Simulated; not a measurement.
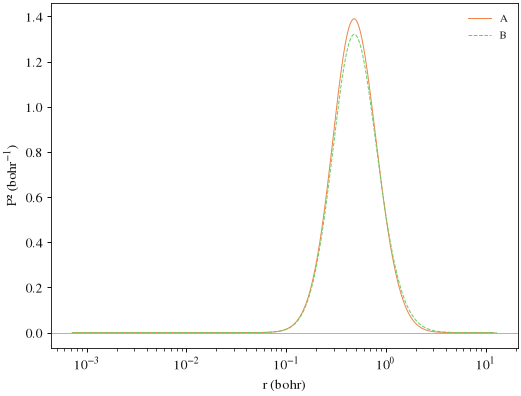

The neutral ytterbium atom was computed in two configurations: [Xe] 4f13 5d1 6s2; [Xe] 4f14 6s2. Theory: scalar-relativistic Kohn-Sham, PBE, spin-unpolarised, spherical densities, finite nucleus (computed with the in-house radial solver).

The plot shows P² of the 4f orbital in both runs (large components where relativistic).

> Assign A and B.

A is [Xe] 4f13 5d1 6s2 (⟨r⟩ = 0.741 bohr, eigenvalue −9.62 eV); B is [Xe] 4f14 6s2 (⟨r⟩ = 0.791 bohr, eigenvalue −3.02 eV). The orbital is smaller where the other electrons screen the nucleus less.

Cost: of two timed runs behind this, the shorter needed 0.16 s of wall time and the longer 0.32 s, on one thread (processor not recorded).
